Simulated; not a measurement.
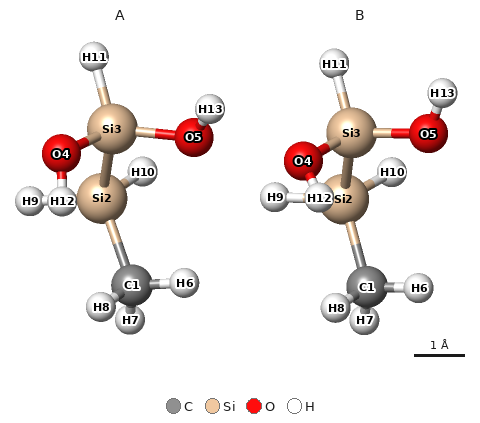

Two geometries of CH8O2Si2 (coarse preliminary run), drawn at one scale. One is the start of a relaxation, the other its converged end. The picture is a ball-and-stick view, seen from a free direction.

Theory: RKS PBE-D4/def2-SVP. Set-up: force threshold 0.03 eV/Å; at most 200 steps.

### Which geometry has the lower energy?

Structure A is the relaxed one. The start comes from a force field. The atom that moves furthest after the best rigid fit is H12 (0.47 Å). By element the largest moves are H 0.47 Å, O 0.25 Å, C 0.13 Å, Si 0.08 Å. Some distances before and after: Si2–Si3 2.296 → 2.349 Å, Si3–H11 1.457 → 1.505 Å, Si2–H10 1.549 → 1.508 Å, Si2–H9 1.469 → 1.509 Å. Among the angles between lasting bonds that change: Si2–Si3–O5 111.3° → 102.2°, O4–Si3–O5 105.4° → 112.7°, O4–Si3–H11 108.4° → 102.6°. Among other motions, groups turn about Si3–O4 by about 30°, Si3–O5 by about 25°. Over 9 geometry steps the energy falls by 23.2 kJ/mol. Largest force component: 1 eV/Å at the start, 0.023 eV/Å at the end. The run took 6 s on 4 threads of AMD EPYC 9R45 96-Core (shared host).
